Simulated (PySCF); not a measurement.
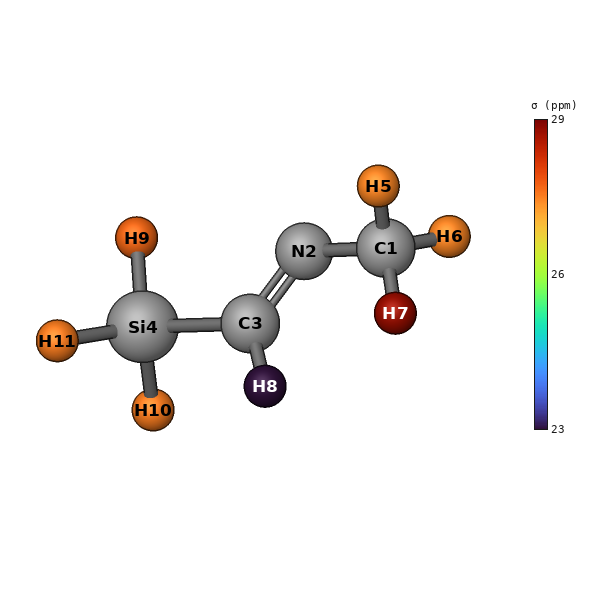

Atoms are coloured by their isotropic NMR shieldings (H only, the others grey). Computed geometry: GFN2-xTB optimisation. No frequency run is at hand to confirm it as a minimum. Level of theory: GIAO PBE0/pcSseg-1 NMR shielding, non-relativistic, gas phase (PySCF 2.14.0).

List the isotropic NMR shieldings of the H atoms.

```tsv
atom	σ (ppm)
H5	27.45
H6	27.45
H7	28.75
H8	23.00
H9	27.68
H10	27.52
H11	27.52
```

The geometry is semi-empirical. Around Si such bond lengths and angles can be off by a tenth of an ångström or more and by several degrees, and values that hang on the shape move with them.

Timing: the PBE0/pcSseg-1 NMR shielding run behind this (11 atoms in its input) took 9.8 s of wall time on one thread of Intel Xeon Platinum 8488C, with a peak memory of 0.51 GiB. The host was shared, so the time is rough.
